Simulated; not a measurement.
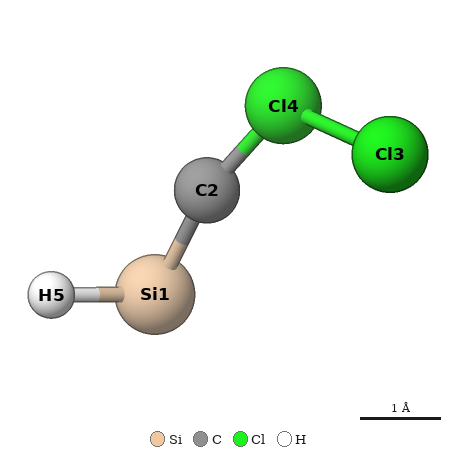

The atoms are numbered. The species has charge +1 and is a spin singlet. The geometry was computed by an optimisation with PBE0-D4/def2-TZVP. No frequency run is at hand to confirm it as a minimum.

Describe the coordination of atom 1.

Si1 has 2 neighbours (C2 at 1.74, H5 at 1.51 Å); the arrangement is bent.

How are the neighbours of atom 4 arranged?

Cl4 has 2 neighbours (C2 at 1.54, Cl3 at 2.13 Å); the arrangement is bent.

Run time: the PBE0-D4/def2-TZVP run behind this (5 atoms in its input) took 37 s (wall time) on 2 threads of Arm Neoverse V2. The host was shared with other jobs. The program was a development build.
